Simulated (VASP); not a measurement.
Geometry relaxation, with input and output: MoN$_{2}$ (part 1 of 2)

- system: MoN$_{2}$ (3 atoms in the cell)
- method: Kohn-Sham DFT of a periodic cell, r2SCAN, VASP PAW PBE potentials, recommended (VASP 6.6.1)

The run did not end well.

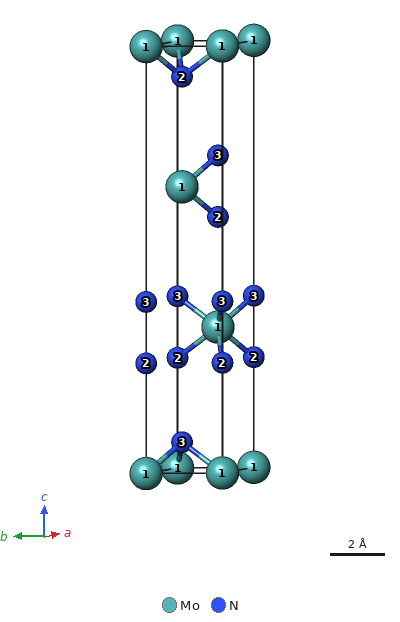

Figure 1. The starting structure (ball-and-stick view of the cell 3 times as large as that of the calculation, set on its symmetry axes, seen at an oblique angle; atoms are numbered from 1 in the order of the input). Near neighbours in the crystal (not all of them lie inside the picture): Mo has 6 N at 1.98 to 2.04 Å; N has 3 Mo at 1.98 to 2.04 Å.

## INCAR
```
SYSTEM = MoN2
PREC = Accurate ; ENCUT = 600
EDIFF = 1E-7 ; ISMEAR = 0
SIGMA = 0.02 ; LREAL = .FALSE.
LASPH = .TRUE. ; NELM = 80
ALGO = Normal ; ISIF = 3
LWAVE = .FALSE. ; LCHARG = .FALSE.
METAGGA = R2SCAN ; LMIXTAU = .TRUE.
IBRION = 2 ; NSW = 80
EDIFFG = -0.004
```

## KPOINTS
```
regular mesh
0
G
  9 9 9
  0 0 0
```

## POSCAR
```
MoN2
1.0
    1.4270000000      0.8238788300      5.3126666700
   -1.4270000000      0.8238788300      5.3126666700
    0.0000000000     -1.6477576700      5.3126666700
Mo N
1 2
Direct
    1.0000000000      0.0000000000      0.0000000000
    0.2580000000      0.2580000000      0.2580000000
    0.4020000000      0.4020000000      0.4020000000
```

Machine: 1 thread of Intel Xeon @ 2.50GHz (Skylake/Cascade Lake), 176 GiB of memory available, shared host.

Command:
```bash
cat potpaw_PBE.64/Mo_sv/POTCAR potpaw_PBE.64/N/POTCAR > POTCAR
mpirun -np 1 vasp_std > vasp.out
```

## OSZICAR
```
N       E                     dE             d eps       ncg     rms          rms(c)
DAV:   1     0.182412383086E+03    0.18241E+03   -0.15254E+04  2720   0.169E+03
DAV:   2    -0.514739591868E+02   -0.23389E+03   -0.23132E+03  3568   0.439E+02
DAV:   3    -0.583155444680E+02   -0.68416E+01   -0.68325E+01  3160   0.816E+01
DAV:   4    -0.583926406174E+02   -0.77096E-01   -0.77044E-01  3696   0.827E+00
DAV:   5    -0.583932725616E+02   -0.63194E-03   -0.63188E-03  3144   0.693E-01    0.489E+01
DAV:   6    -0.484240552470E+02    0.99692E+01   -0.11810E+02  2856   0.631E+01    0.140E+01
DAV:   7    -0.433055845177E+02    0.51185E+01   -0.45433E+01  3000   0.401E+01    0.117E+01
DAV:   8    -0.427019070999E+02    0.60368E+00   -0.64685E+00  3696   0.159E+01    0.482E+00
DAV:   9    -0.426704934807E+02    0.31414E-01   -0.18651E+00  3688   0.718E+00    0.185E+00
DAV:  10    -0.427266343469E+02   -0.56141E-01   -0.34326E-01  2752   0.477E+00    0.729E-01
DAV:  11    -0.428093835157E+02   -0.82749E-01   -0.12250E-01  3032   0.250E+00    0.322E-01
DAV:  12    -0.428099627860E+02   -0.57927E-03   -0.18647E-02  3136   0.929E-01    0.177E-01
DAV:  13    -0.428107479932E+02   -0.78521E-03   -0.45787E-03  2768   0.520E-01    0.479E-02
DAV:  14    -0.428109695358E+02   -0.22154E-03   -0.13828E-03  2824   0.365E-01    0.450E-02
DAV:  15    -0.428113598618E+02   -0.39033E-03   -0.21188E-04  2968   0.166E-01    0.768E-03
DAV:  16    -0.428113657034E+02   -0.58416E-05   -0.27137E-05  3488   0.568E-02    0.734E-03
DAV:  17    -0.428113657917E+02   -0.88257E-07   -0.12190E-05  2736   0.398E-02    0.388E-03
DAV:  18    -0.428113776231E+02   -0.11831E-04   -0.10983E-05  2784   0.313E-02    0.977E-04
DAV:  19    -0.428113779496E+02   -0.32646E-06   -0.43835E-07  3024   0.742E-03    0.521E-04
DAV:  20    -0.428113780302E+02   -0.80562E-07   -0.66695E-08  2016   0.267E-03
   1 F= -.42811378E+02 E0= -.42810955E+02  d E =-.428114E+02
       N       E                     dE             d eps       ncg     rms          rms(c)
DAV:   1    -0.483387719980E+02   -0.55274E+01   -0.21643E+02  2720   0.166E+02    0.194E+01
DAV:   2    -0.474038256987E+02    0.93495E+00   -0.79126E+01  3136   0.581E+01    0.166E+01
DAV:   3    -0.428142087358E+02    0.45896E+01   -0.20523E+01  2984   0.225E+01    0.984E+00
DAV:   4    -0.426054937741E+02    0.20871E+00   -0.18257E+00  2800   0.119E+01    0.341E+00
DAV:   5    -0.427021802383E+02   -0.96686E-01   -0.20344E+00  3960   0.718E+00    0.298E+00
DAV:   6    -0.425838641472E+02    0.11832E+00   -0.73348E-01  3800   0.432E+00    0.122E+00
DAV:   7    -0.426291356302E+02   -0.45271E-01   -0.15699E-01  3136   0.250E+00    0.441E-01
DAV:   8    -0.426309344839E+02   -0.17989E-02   -0.65433E-03  3192   0.648E-01    0.140E-01
DAV:   9    -0.426303669070E+02    0.56758E-03   -0.13541E-03  2720   0.385E-01    0.753E-02
DAV:  10    -0.426311920885E+02   -0.82518E-03   -0.11361E-03  2752   0.328E-01    0.295E-02
DAV:  11    -0.426313274202E+02   -0.13533E-03   -0.10820E-04  2960   0.108E-01    0.166E-02
DAV:  12    -0.426313119470E+02    0.15473E-04   -0.19677E-05  3608   0.415E-02    0.946E-03
DAV:  13    -0.426313310379E+02   -0.19091E-04   -0.14794E-05  2720   0.373E-02    0.351E-03
DAV:  14    -0.426313291859E+02    0.18519E-05   -0.19970E-06  2896   0.143E-02    0.265E-03
DAV:  15    -0.426313310755E+02   -0.18896E-05   -0.60744E-07  2808   0.782E-03    0.116E-03
DAV:  16    -0.426313312780E+02   -0.20248E-06   -0.12223E-07  1760   0.303E-03    0.449E-04
DAV:  17    -0.426313313206E+02   -0.42580E-07   -0.59624E-08  1408   0.217E-03
   2 F= -.42631331E+02 E0= -.42630685E+02  d E =0.180047E+00
       N       E                     dE             d eps       ncg     rms          rms(c)
DAV:   1    -0.447664252723E+02   -0.21351E+01   -0.69057E+01  2720   0.924E+01    0.199E+01
DAV:   2    -0.433901474544E+02    0.13763E+01   -0.67504E+00  2720   0.239E+01    0.464E+00
DAV:   3    -0.432370297107E+02    0.15312E+00   -0.51090E+00  3408   0.102E+01    0.415E+00
DAV:   4    -0.429796283250E+02    0.25740E+00   -0.19671E+00  3224   0.896E+00    0.169E+00
DAV:   5    -0.429924971175E+02   -0.12869E-01   -0.22494E-01  3800   0.311E+00    0.161E+00
DAV:   6    -0.429796222165E+02    0.12875E-01   -0.12548E-01  3744   0.186E+00    0.653E-01
DAV:   7    -0.429879871757E+02   -0.83650E-02   -0.15652E-02  2976   0.108E+00    0.317E-01
DAV:   8    -0.429880531098E+02   -0.65934E-04   -0.29099E-03  3216   0.366E-01    0.104E-01
DAV:   9    -0.429883192454E+02   -0.26614E-03   -0.10115E-03  3184   0.225E-01    0.108E-01
DAV:  10    -0.429882486621E+02    0.70583E-04   -0.32962E-04  2896   0.114E-01    0.286E-02
DAV:  11    -0.429882449282E+02    0.37339E-05   -0.45577E-05  3184   0.648E-02    0.204E-02
DAV:  12    -0.429882550155E+02   -0.10087E-04   -0.23519E-05  3200   0.465E-02    0.810E-03
DAV:  13    -0.429882585538E+02   -0.35383E-05   -0.36361E-06  2912   0.202E-02    0.259E-03
DAV:  14    -0.429882584447E+02    0.10911E-06   -0.72923E-07  3104   0.737E-03    0.102E-03
DAV:  15    -0.429882585922E+02   -0.14757E-06   -0.10088E-07  1784   0.352E-03    0.665E-04
DAV:  16    -0.429882586037E+02   -0.11433E-07   -0.17112E-08  1360   0.139E-03
   3 F= -.42988259E+02 E0= -.42987546E+02  d E =-.176881E+00
       N       E                     dE             d eps       ncg     rms          rms(c)
DAV:   1    -0.434589391484E+02   -0.47068E+00   -0.25383E+01  2720   0.530E+01    0.534E+00
DAV:   2    -0.433176433207E+02    0.14130E+00   -0.63201E+00  2792   0.144E+01    0.458E+00
DAV:   3    -0.430604520796E+02    0.25719E+00   -0.19303E+00  3064   0.842E+00    0.165E+00
DAV:   4    -0.430377897561E+02    0.22662E-01   -0.21241E-01  3272   0.392E+00    0.567E-01
DAV:   5    -0.430534249971E+02   -0.15635E-01   -0.30361E-02  3400   0.142E+00    0.298E-01
DAV:   6    -0.430524522341E+02    0.97276E-03   -0.11617E-02  3520   0.716E-01    0.129E-01
DAV:   7    -0.430532344167E+02   -0.78218E-03   -0.31446E-03  2888   0.537E-01    0.460E-02
DAV:   8    -0.430536975001E+02   -0.46308E-03   -0.96476E-04  2816   0.309E-01    0.304E-02
DAV:   9    -0.430538193401E+02   -0.12184E-03   -0.16052E-04  3048   0.126E-01    0.131E-02
DAV:  10    -0.430538085640E+02    0.10776E-04   -0.48043E-05  2800   0.749E-02    0.421E-03
DAV:  11    -0.430538262757E+02   -0.17712E-04   -0.38567E-05  2752   0.671E-02    0.400E-03
DAV:  12    -0.430538346726E+02   -0.83968E-05   -0.58886E-06  3072   0.246E-02    0.923E-04
DAV:  13    -0.430538347574E+02   -0.84846E-07   -0.36301E-07  3256   0.564E-03
   4 F= -.43053835E+02 E0= -.43053524E+02  d E =-.655762E-01
       N       E                     dE             d eps       ncg     rms          rms(c)
DAV:   1    -0.430723701546E+02   -0.18535E-01   -0.78286E-01  2720   0.925E+00    0.929E-01
DAV:   2    -0.430653010884E+02    0.70691E-02   -0.17820E-01  2752   0.265E+00    0.761E-01
DAV:   3    -0.430578449325E+02    0.74562E-02   -0.61395E-02  3168   0.142E+00    0.311E-01
DAV:   4    -0.430576179915E+02    0.22694E-03   -0.93124E-03  3344   0.728E-01    0.154E-01
DAV:   5    -0.430576477225E+02   -0.29731E-04   -0.22551E-03  3784   0.300E-01    0.603E-02
DAV:   6    -0.430576395120E+02    0.82104E-05   -0.44612E-04  3256   0.182E-01    0.215E-02
DAV:   7    -0.430577021695E+02   -0.62657E-04   -0.18272E-04  2784   0.138E-01    0.104E-02
DAV:   8    -0.430577432308E+02   -0.41061E-04   -0.45474E-05  2768   0.672E-02    0.501E-03
DAV:   9    -0.430577453279E+02   -0.20971E-05   -0.28769E-06  3328   0.172E-02    0.239E-03
DAV:  10    -0.430577452851E+02    0.42803E-07   -0.20186E-06  2736   0.150E-02    0.620E-04
DAV:  11    -0.430577460371E+02   -0.75204E-06   -0.10516E-06  2752   0.110E-02    0.584E-04
DAV:  12    -0.430577461505E+02   -0.11331E-06   -0.15366E-07  2136   0.387E-03    0.242E-04
DAV:  13    -0.430577461792E+02   -0.28772E-07   -0.22254E-08  1424   0.144E-03
   5 F= -.43057746E+02 E0= -.43057387E+02  d E =-.694876E-01
       N       E                     dE             d eps       ncg     rms          rms(c)
DAV:   1    -0.430583317811E+02   -0.58563E-03   -0.26454E-02  2720   0.170E+00    0.174E-01
DAV:   2    -0.430581292006E+02    0.20258E-03   -0.63542E-03  2760   0.505E-01    0.155E-01
DAV:   3    -0.430578254746E+02    0.30373E-03   -0.23328E-03  3096   0.278E-01    0.556E-02
DAV:   4    -0.430578160962E+02    0.93783E-05   -0.31913E-04  3368   0.137E-01    0.277E-02
DAV:   5    -0.430578187533E+02   -0.26571E-05   -0.73918E-05  3768   0.548E-02    0.112E-02
DAV:   6    -0.430578183505E+02    0.40283E-06   -0.16152E-05  3224   0.341E-02    0.406E-03
DAV:   7    -0.430578203091E+02   -0.19586E-05   -0.59721E-06  2768   0.250E-02    0.182E-03
DAV:   8    -0.430578214910E+02   -0.11820E-05   -0.15595E-06  2752   0.125E-02    0.941E-04
DAV:   9    -0.430578215994E+02   -0.10834E-06   -0.98438E-08  1664   0.329E-03    0.433E-04
DAV:  10    -0.430578216026E+02   -0.32487E-08   -0.71877E-08  1480   0.274E-03
   6 F= -.43057822E+02 E0= -.43057484E+02  d E =-.695630E-01
       N       E                     dE             d eps       ncg     rms          rms(c)
DAV:   1    -0.430963804406E+02   -0.38559E-01   -0.14892E+00  2720   0.119E+01    0.138E+00
DAV:   2    -0.430843585116E+02    0.12022E-01   -0.44062E-01  2824   0.438E+00    0.128E+00
DAV:   3    -0.430657426288E+02    0.18616E-01   -0.14363E-01  2816   0.201E+00    0.268E-01
DAV:   4    -0.430649483825E+02    0.79425E-03   -0.18715E-02  3048   0.103E+00    0.188E-01
DAV:   5    -0.430647579536E+02    0.19043E-03   -0.37908E-03  3760   0.410E-01    0.135E-01
DAV:   6    -0.430647642742E+02   -0.63206E-05   -0.63907E-04  3352   0.226E-01    0.602E-02
DAV:   7    -0.430648473586E+02   -0.83084E-04   -0.28267E-04  3144   0.150E-01    0.124E-02
DAV:   8    -0.430648630910E+02   -0.15732E-04   -0.44314E-05  2936   0.596E-02    0.538E-03
DAV:   9    -0.430648644455E+02   -0.13545E-05   -0.60854E-06  2808   0.221E-02    0.342E-03
DAV:  10    -0.430648652809E+02   -0.83541E-06   -0.13741E-06  2944   0.121E-02    0.170E-03
DAV:  11    -0.430648654763E+02   -0.19540E-06   -0.36808E-07  2488   0.566E-03    0.521E-04
DAV:  12    -0.430648655226E+02   -0.46220E-07   -0.13094E-07  1928   0.381E-03
   7 F= -.43064866E+02 E0= -.43064501E+02  d E =-.704392E-02
       N       E                     dE             d eps       ncg     rms          rms(c)
DAV:   1    -0.433956735931E+02   -0.33081E+00   -0.13560E+01  2720   0.357E+01    0.437E+00
```

## Parts of OUTCAR
```
SYSTEM = MoN2
   PREC = Accurate
   ENCUT = 600
   EDIFF = 1E-7
   ISMEAR = 0
   LREAL = .FALSE.
   LASPH = .TRUE.
   NELM = 80
   ISIF = 3
   METAGGA = R2SCAN
   IBRION = 2
   NSW = 80
   EDIFFG = -0.004

 ion  position               nearest neighbor table
   1  0.000  0.000  0.000-   3 1.98   3 1.98   3 1.98   2 2.04   2 2.04   2 2.04
   2  0.258  0.258  0.258-   1 2.04   1 2.04   1 2.04
   3  0.402  0.402  0.402-   1 1.98   1 1.98   1 1.98

  LATTYP: Found a trigonal (rhomboedric) cell.
 ALAT       =     5.5623315681
 COS(alpha) =     0.8683671773

  Lattice vectors:

 A1 = (   1.4270000000,   0.8238788300,   5.3126666700)
 A2 = (  -1.4270000000,   0.8238788300,   5.3126666700)
 A3 = (   0.0000000000,  -1.6477576700,   5.3126666700)

Analysis of symmetry for initial positions (statically):
=====================================================================
 Subroutine PRICEL returns:
 Original cell was already a primitive cell.

 Routine SETGRP: Setting up the symmetry group for a
 trigonal (rhombohedral) supercell.

 Subroutine GETGRP returns: Found  6 space group operations
 (whereof  6 operations were pure point group operations)
 out of a pool of 12 trial point group operations.

The static configuration has the point symmetry C_3v.

Analysis of symmetry for dynamics (positions and initial velocities):
=====================================================================
 Subroutine PRICEL returns:
 Original cell was already a primitive cell.

 Routine SETGRP: Setting up the symmetry group for a
 trigonal (rhombohedral) supercell.

 Subroutine GETGRP returns: Found  6 space group operations
 (whereof  6 operations were pure point group operations)
 out of a pool of 12 trial point group operations.

The dynamic configuration has the point symmetry C_3v.

 Subroutine INISYM returns: Found  6 space group operations
 (whereof  6 operations are pure point group operations),
 and found     1 'primitive' translations

----------------------------------------------------------------------------------------

                                     Primitive cell

  volume of cell :      37.4758

  direct lattice vectors                    reciprocal lattice vectors
     1.427000000  0.823878830  5.312666670     0.350385424  0.202295119  0.062743130
    -1.427000000  0.823878830  5.312666670    -0.350385424  0.202295119  0.062743130
     0.000000000 -1.647757670  5.312666670     0.000000000 -0.404590238  0.062743129

  length of vectors
     5.562331568  5.562331568  5.562331569     0.409426380  0.409426380  0.409426380

  position of ions in fractional coordinates (direct lattice)
     0.000000000  0.000000000  0.000000000
     0.258000000  0.258000000  0.258000000
     0.402000000  0.402000000  0.402000000

  ion indices of the primitive-cell ions
   primitive index   ion index
                 1           1
                 2           2
                 3           3

----------------------------------------------------------------------------------------

 KPOINTS: regular mesh

Automatic generation of k-mesh.
 Grid dimensions read from file:
 generate k-points for:    9    9    9

 Generating k-lattice:

  Cartesian coordinates                     Fractional coordinates (reciprocal lattice)
     0.038931714  0.022477235  0.006971459     0.111111111  0.000000000 -0.000000000
    -0.038931714  0.022477235  0.006971459     0.000000000  0.111111111 -0.000000000
     0.000000000 -0.044954471  0.006971459     0.000000000  0.000000000  0.111111111

  Length of vectors
     0.045491820  0.045491820  0.045491820

  Shift w.r.t. Gamma in fractional coordinates (k-lattice)
     0.000000000  0.000000000  0.000000000

 Subroutine IBZKPT returns following result:
 ===========================================

 Found     85 irreducible k-points:

 Following reciprocal coordinates:
            Coordinates               Weight
  0.000000  0.000000  0.000000      1.000000
  0.111111  0.000000  0.000000      6.000000
  0.222222 -0.000000 -0.000000      6.000000
  0.333333  0.000000  0.000000      6.000000
  0.444444 -0.000000 -0.000000      6.000000
  0.111111  0.111111  0.000000      6.000000
  0.222222  0.111111  0.000000     12.000000
  0.333333  0.111111  0.000000     12.000000
  0.444444  0.111111 -0.000000     12.000000
 -0.444444  0.111111  0.000000     12.000000
 -0.333333  0.111111  0.000000     12.000000
 -0.222222  0.111111  0.000000     12.000000
 -0.111111  0.111111  0.000000      6.000000
  0.222222  0.222222  0.000000      6.000000
  0.333333  0.222222 -0.000000     12.000000
  0.444444  0.222222 -0.000000     12.000000
 -0.444444  0.222222  0.000000     12.000000
 -0.333333  0.222222  0.000000     12.000000
 -0.222222  0.222222  0.000000      6.000000
  0.333333  0.333333  0.000000      6.000000
  0.444444  0.333333 -0.000000     12.000000
 -0.444444  0.333333 -0.000000     12.000000
 -0.333333  0.333333  0.000000      6.000000
  0.444444  0.444444  0.000000      6.000000
 [... further k-points ...]
   k-points           NKPTS =     85   k-points in BZ     NKDIM =     85   number of bands    NBANDS=     16
   number of dos      NEDOS =    301   number of ions     NIONS =      3
   total plane-waves  NPLWV = 110592
   dimension x,y,z NGX =    48 NGY =   48 NGZ =   48
   dimension x,y,z NGXF=    96 NGYF=   96 NGZF=   96
   ions per type =               1   2
   NGX,Y,Z   is equivalent  to a cutoff of  14.35, 14.35, 14.35 a.u.
   NGXF,Y,Z  is equivalent  to a cutoff of  28.69, 28.69, 28.69 a.u.
 SYSTEM =  MoN2
   PREC   = accura    normal or accurate (medium, high low for compatibility)
   ISTART =      0    job   : 0-new  1-cont  2-samecut
   ICHARG =      2    charge: 1-file 2-atom 10-const
   ISPIN  =      1    spin polarized calculation?
   LNONCOLLINEAR =      F non collinear calculations
   LSORBIT =      F    spin-orbit coupling
   LASPH  =      T    aspherical Exc in radial PAW
   ENCUT  =  600.0 eV  44.10 Ry    6.64 a.u.  11.11 11.11 11.11*2*pi/ulx,y,z
   NELM   =     80;   NELMIN=  2; NELMDL= -5     # of ELM steps
   EDIFF  = 0.1E-06   stopping-criterion for ELM
   LREAL  =      F    real-space projection
   EDIFFG = -.4E-02   stopping-criterion for IOM
   NSW    =     80    number of steps for IOM
   IBRION =      2    ionic relax: 0-MD 1-quasi-New 2-CG
   NFREE  =      1    steps in history (QN), initial steepest desc. (CG)
   ISIF   =      3    stress and relaxation
   ISYM   =      2    0-nonsym 1-usesym 2-fastsym
   POTIM  = 0.5000    time-step for ionic-motion
   TEBEG  =    0.0;   TEEND  =   0.0 temperature during run
   PSTRESS=    0.0 pullay stress
   NELECT =      24.0000    total number of electrons
   NUPDOWN=      -1.0000    fix difference up-down
   EMIN   =  10.00;   EMAX   =-10.00  energy-range for DOS
   EFERMI =   0.00;   METHOD = LEGACY
   ISMEAR =     0;   SIGMA  =   0.02  broadening in eV -4-tet -1-fermi 0-gaus
   EFERMI_NEDOS =   21; number of points for ismear=-14 and -15
   IALGO  =     38    algorithm
   IMIX   =      4    mixing-type and parameters
     AMIX     =   0.40;   BMIX     =  1.00
     AMIX_MAG =   1.60;   BMIX_MAG =  1.00
  volume/ion in A,a.u.               =      12.49        84.30
  Fermi-wavevector in a.u.,A,eV,Ry     =   1.411112  2.666615 27.092431  1.991238
  Thomas-Fermi vector in A             =   2.532997
   LORBIT       =      0    0 simple, 1 ext, 2 COOP (PROOUT), +10 PAW based schemes
   METAGGA = R2SCAN    functional components
   LHFCALC =     F    Hartree Fock is set to
   AEXX    =    0.0000 exact exchange contribution
   IVDW    =     0    specifies the selected vdW correction
   LEPSILON=     F    determine dielectric tensor
   LRPA    =     F    only Hartree local field effects (RPA)
 conjugate gradient relaxation of ions
 non-spin polarized calculation
 Gauss-broadening in eV      SIGMA  =   0.02
  energy-cutoff  :      600.00
  volume of cell :       37.48
 maximum number of plane-waves:      1263
 NGX is ok and might be reduce to    48
   NGX = 23   NGY = 23   NGZ = 23

--------------------------------------- Ionic step        1  -------------------------------------------

 number of electron      24.0000000 magnetization

 Free energy of the ion-electron system (eV)
  ---------------------------------------------------
  ext. energy  EPLUGINS =         0.00000000
  ---------------------------------------------------
  free energy    TOTEN  =       -42.81137803 eV

  energy without entropy =      -42.81053186  energy(sigma->0) =      -42.81095494

------------------------ aborting loop because EDIFF is reached ----------------------------------------
```

The r2SCAN cell relaxation behind this (3 atoms in its input) was stopped at its time limit after 91 min of wall time on one MPI rank of Intel Xeon Platinum 8259CL (Skylake/Cascade Lake). The machine was shared with other jobs.
